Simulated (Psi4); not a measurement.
## Interaction calculation, with input and output: Na$_{2}$Cl$_{2}$ (part 1 of 2)

Na$_{2}$Cl$_{2}$, SMILES [Na][Cl].[Na][Cl], computed with wB97X-V/STO-3G, RKS (Psi4 1.11).

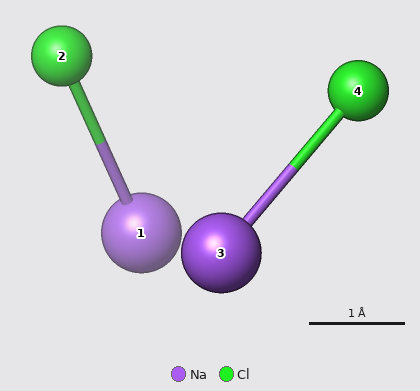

*The input geometry (ball-and-stick view, seen at a tilt; atoms are numbered from 1 in the order of the input). Sticks mark near contacts.*

**Input file (calc.py)**
```python
import psi4

psi4.set_memory('1600 MB')
psi4.set_num_threads(1)
psi4.set_output_file('run.log', False)

molecule = psi4.geometry("""
0 1
Na    -1.004350     0.334150    -0.519000
Cl     1.004350    -0.334150     0.519000
--
0 1
Na     1.816250     0.765700    -2.761150
Cl     2.140440     2.516940    -1.216150
symmetry c1
no_reorient
no_com
""")

psi4.set_options({
    'screening': 'density',
})

result, w = psi4.energy('wb97x-v/STO-3G', bsse_type=['cp', 'nocp'], return_wfn=True)
print('E =', round(result, 9))
for k, v in sorted(psi4.core.scalar_variables().items()):
    print(f'{k:45s} {v:18.10f}')
```

Machine: 1 thread of AMD EPYC (Zen 3), 128 GiB of memory available, shared host.

Launch command:
```bash
python calc.py
```

**Output**
```
Psi4 1.11 release

   => Loading Basis Set <=

    Name: STO-3G
    Role: ORBITAL
    Keyword: BASIS

         ---------------------------------------------------------
                                   SCF
                              RKS Reference
                        1 Threads,   1525 MiB Core
         ---------------------------------------------------------

  ==> Geometry <==

    Molecular point group: c1
    Full point group: C1

    Geometry (in Bohr), charge = 0, multiplicity = 1:

       Center              X                  Y                   Z               Mass
    ------------   -----------------  -----------------  -----------------  -----------------
         NA           3.432215075363     1.446963294263    -5.217817291308    22.989769282000
         CL           4.044845387975     4.756327274210    -2.298190427475    34.968852682000

  Running in c1 symmetry.

  Rotational constants: A =      0.22304  B =      0.02708  C =      0.02415 [cm^-1]
  Rotational constants: A =   6686.68887  B =    811.89853  C =    723.99141 [MHz]
  Nuclear repulsion =   41.970654560012427

  Charge       = 0
  Multiplicity = 1
  Electrons    = 28
  Nalpha       = 14
  Nbeta        = 14

  ==> Algorithm <==

  SCF Algorithm Type is DF.
  DIIS enabled.
  MOM disabled.
  Fractional occupation disabled.
  Guess Type is SAD.
  Energy threshold   = 1.00e-06
  Density threshold  = 1.00e-06
  Integral threshold = 1.00e-12

  ==> Primary Basis <==

  Basis Set: STO-3G
    Blend: STO-3G
    Number of shells: 10
    Number of basis functions: 18
    Number of Cartesian functions: 18
    Spherical Harmonics?: true
    Max angular momentum: 1

  ==> DFT Potential <==

   => LibXC <=

    Version 7.1.2

   => Composite Functional: WB97X-V <=

    wB97X-V Hyb-GGA Exchange-Correlation Functional

    Deriv               =              1
    GGA                 =           TRUE
    Meta                =          FALSE

    Exchange Hybrid     =           TRUE
    MP2 Hybrid          =          FALSE

   => Exchange-Correlation Functionals <=

    1.0000   wB97X-V range-separated functional

   => Exact (HF) Exchange <=

    0.8330            HF,LR [omega = 0.3000]
    0.1670               HF

   => LibXC Density Thresholds  <==

    XC_HYB_GGA_XC_WB97X_V:  1.00E-14

   => VV10 Non-Local Parameters <=

    VV10 B              =     6.0000E+00
    VV10 C              =     1.0000E-02

   => Molecular Quadrature <=

    Radial Scheme          =       TREUTLER
    Pruning Scheme         =           NONE
    Nuclear Scheme         =       TREUTLER

    Blocking Scheme        =         OCTREE
    BS radius alpha        =              1
    Pruning alpha          =              1
    Radial Points          =             75
    Spherical Points       =            302
    Total Points           =          37273
    Total Blocks           =            355
    Max Points             =            256
    Max Functions          =             17
    Weights Tolerance      =       1.00E-15

   => Loading Basis Set <=

    Name: (STO-3G AUX)
    Role: JKFIT
    Keyword: DF_BASIS_SCF

  ==> Integral Setup <==

  DFHelper Memory: AOs need 0.002 GiB; user supplied 1.102 GiB.
  SCF_SUBTYPE=INCORE selected. In-core MEM_DF algorithm will be used.
  Using in-core AOs.

  ==> MemDFJK: Density-Fitted J/K Matrices <==

    J tasked:                   Yes
    K tasked:                   Yes
    wK tasked:                  Yes
    Omega:                3.000E-01
    Memory [MiB]:              1128
    Algorithm:                 Core
    Schwarz Cutoff:           1E-12
    Mask sparsity (%):       3.0864
    Fitting Condition:        1E-10

   => Auxiliary Basis Set <=

  Basis Set: (STO-3G AUX)
    Blend: DEF2-UNIVERSAL-JKFIT
    Number of shells: 72
    Number of basis functions: 240
    Number of Cartesian functions: 292
    Spherical Harmonics?: true
    Max angular momentum: 4

  Cached 100.0% of DFT collocation blocks in 0.015 [GiB].

  Minimum eigenvalue in the overlap matrix is 4.0296993210E-01.
  Reciprocal condition number of the overlap matrix is 2.4320486323E-01.
    Using symmetric orthogonalization.

  ==> Pre-Iterations <==

  SCF Guess: Superposition of Atomic Densities via on-the-fly atomic UHF (no occupation information).

   -------------------------
    Irrep   Nso     Nmo
   -------------------------
     A         18      18
   -------------------------
    Total      18      18
   -------------------------

  ==> Iterations <==

                           Total Energy        Delta E     RMS |[F,P]|

   @DF-RKS iter SAD:  -614.56040043034261   -6.14560e+02   0.00000e+00
   @DF-RKS iter   1:  -615.41333977157501   -8.52939e-01   1.39293e-02 ADIIS/DIIS
   @DF-RKS iter   2:  -615.45042239862460   -3.70826e-02   5.93656e-03 ADIIS/DIIS
   @DF-RKS iter   3:  -615.45474057136198   -4.31817e-03   4.53203e-04 ADIIS/DIIS
   @DF-RKS iter   4:  -615.45486419081999   -1.23619e-04   7.36861e-05 DIIS
   @DF-RKS iter   5:  -615.45486762614996   -3.43533e-06   1.08922e-05 DIIS
   @DF-RKS iter   6:  -615.45486772046684   -9.43169e-08   9.09886e-07 DIIS
  Energy and wave function converged.

  ==> Post-Iterations <==

   Electrons on quadrature grid:
      Ntotal   =   28.0000027064 ; deviation = 2.706e-06

    Orbital Energies [Eh]
    ---------------------

    Doubly Occupied:

       1A   -100.073336     2A    -38.377844     3A     -9.013767
       4A     -6.781612     5A     -6.776472     6A     -6.776472
       7A     -2.381327     8A     -1.249301     9A     -1.249301
      10A     -1.244899    11A     -0.642773    12A     -0.187632
      13A     -0.162375    14A     -0.162375

    Virtual:

      15A      0.311236    16A      0.579252    17A      0.579252
      18A      0.717588

    Final Occupation by Irrep:
              A
    DOCC [    14 ]
    NA   [    14 ]
    NB   [    14 ]

  @DF-RKS Final Energy:  -615.45486772046684

   => Energetics <=

    Nuclear Repulsion Energy =             41.9706545600124272
    One-Electron Energy =                -942.8786545601869875
    Two-Electron Energy =                 317.3624440179403905
    DFT Exchange-Correlation Energy =     -32.0300776990292775
    Empirical Dispersion Energy =           0.0000000000000000
    VV10 Nonlocal Energy =                  0.1207659607964887
    Total Energy =                       -615.4548677204670639

Computation Completed

Properties will be evaluated at   0.000000,   0.000000,   0.000000 [a0]

Properties computed using the SCF density matrix

 Multipole Moments:

 ------------------------------------------------------------------------------------
     Multipole            Electronic (a.u.)      Nuclear  (a.u.)        Total (a.u.)
 ------------------------------------------------------------------------------------

 L = 1.  Multiply by 2.5417464519 to convert [e a0] to [Debye]
 Dipole X            :       -107.0297822          106.5167374           -0.5130448
 Dipole Y            :        -99.5455735           96.7741599           -2.7714136
 Dipole Z            :         94.0201977          -96.4652275           -2.4450298
 Magnitude           :                                                    3.7312356

 ------------------------------------------------------------------------------------

	total time  =          4 seconds =       0.07 minutes

    Psi4 run time: 0:00:03.57

    -----------------------------------------------------------------------
                               Psi4 1.11 release

    h
    h
    h

    -----------------------------------------------------------------------

    Memory:     1.5 GiB
    Threads:    1
                ecpint, einsums, f̶o̶r̶t̶e̶, gauxc, gcp, g̶d̶m̶a̶, geometric, g̶p̶u̶_̶d̶f̶c̶c̶,
                i̶n̶t̶e̶g̶r̶a̶t̶o̶r̶x̶x̶, i̶p̶i̶, libefp, m̶d̶i̶, m̶p̶2̶d̶, m̶r̶c̶c̶, ooo,
                o̶p̶e̶n̶f̶e̶r̶m̶i̶o̶n̶p̶s̶i̶4̶, pcmsolver, p̶s̶i̶4̶f̶o̶c̶k̶c̶i̶, p̶s̶i̶x̶a̶s̶,
                p̶y̶e̶i̶n̶s̶u̶m̶s̶, r̶e̶s̶p̶, s̶i̶m̶i̶n̶t̶, s̶n̶s̶m̶p̶2̶,
                v̶2̶r̶d̶m̶_̶c̶a̶s̶s̶c̶f̶

  ==> Geometry <==

    Molecular point group: c1
    Full point group: C1

    Geometry (in Bohr), charge = 0, multiplicity = 1:

       Center              X                  Y                   Z               Mass
    ------------   -----------------  -----------------  -----------------  -----------------
         NA          -1.897946434104     0.631451984822    -0.980767859113    22.989769282000
         CL           1.897946434104    -0.631451984822     0.980767859113    34.968852682000
         NA           3.432215075363     1.446963294263    -5.217817291308    22.989769282000
         CL           4.044845387975     4.756327274210    -2.298190427475    34.968852682000

  Running in c1 symmetry.

  Rotational constants: A =      0.10895  B =      0.02453  C =      0.02357 [cm^-1]
  Rotational constants: A =   3266.27476  B =    735.42224  C =    706.56347 [MHz]
  Nuclear repulsion =  198.241118526713677

  Charge       = 0
  Multiplicity = 1
  Electrons    = 56
  Nalpha       = 28
  Nbeta        = 28

  ==> Primary Basis <==

  Basis Set: STO-3G
    Blend: STO-3G
    Number of shells: 20
    Number of basis functions: 36
    Number of Cartesian functions: 36
    Spherical Harmonics?: true
    Max angular momentum: 1

   => Molecular Quadrature <=

    Radial Scheme          =       TREUTLER
    Pruning Scheme         =           NONE
    Nuclear Scheme         =       TREUTLER

    Blocking Scheme        =         OCTREE
    BS radius alpha        =              1
    Pruning alpha          =              1
    Radial Points          =             75
    Spherical Points       =            302
    Total Points           =          75710
    Total Blocks           =            631
    Max Points             =            256
    Max Functions          =             32
    Weights Tolerance      =       1.00E-15

  ==> Integral Setup <==

  DFHelper Memory: AOs need 0.014 GiB; user supplied 1.068 GiB.
  SCF_SUBTYPE=INCORE selected. In-core MEM_DF algorithm will be used.
  Using in-core AOs.

  ==> MemDFJK: Density-Fitted J/K Matrices <==

    J tasked:                   Yes
    K tasked:                   Yes
    wK tasked:                  Yes
    Omega:                3.000E-01
    Memory [MiB]:              1093
    Algorithm:                 Core
    Schwarz Cutoff:           1E-12
    Mask sparsity (%):      14.5062
    Fitting Condition:        1E-10

   => Auxiliary Basis Set <=

  Basis Set: (STO-3G AUX)
    Blend: DEF2-UNIVERSAL-JKFIT
    Number of shells: 144
    Number of basis functions: 480
    Number of Cartesian functions: 584
    Spherical Harmonics?: true
    Max angular momentum: 4

  Cached 100.0% of DFT collocation blocks in 0.050 [GiB].

  Minimum eigenvalue in the overlap matrix is 3.9784206291E-01.
  Reciprocal condition number of the overlap matrix is 2.3727117518E-01.
    Using symmetric orthogonalization.

  ==> Pre-Iterations <==

  SCF Guess: Superposition of Atomic Densities via on-the-fly atomic UHF (no occupation information).

   -------------------------
    Irrep   Nso     Nmo
   -------------------------
     A         36      36
   -------------------------
    Total      36      36
   -------------------------

  ==> Iterations <==
```

Run time: the Psi4 run behind this (4 atoms in its input) needed 49 s on one thread of AMD EPYC 7R43 (Zen 3). The machine was shared, so the time is rough.
